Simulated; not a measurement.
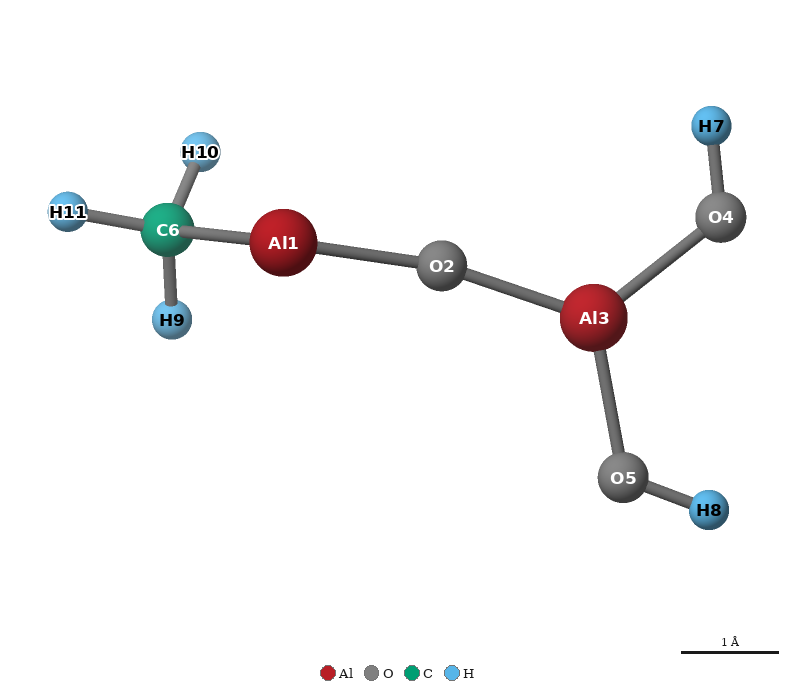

The view is orthographic, and the bar gives the scale. The species is neutral and a spin doublet. Computed geometry: PBE0-D4/def2-TZVP optimisation.

Reconstruct the coordinates (Å) as seen: x to the right, y up, z towards the viewer, origin at the mean of the atomic positions.

```xyz
11
CH5Al2O3
Al  -1.49   0.38   0.89
O    0.16   0.14   0.59
Al   1.74  -0.40   0.49
O    3.06   0.64   0.34
O    2.05  -2.06   0.53
C   -2.69   0.51  -0.67
H    2.97   1.59   0.31
H    2.94  -2.40   0.47
H   -2.65  -0.42  -1.24
H   -2.35   1.32  -1.32
H   -3.73   0.70  -0.39
```

Cost: the PBE0-D4/def2-TZVP relaxation behind this took 29 s of wall time on one NVIDIA H100 GPU, with 4 threads of AMD EPYC 7R13. Shared host and GPU; development build.
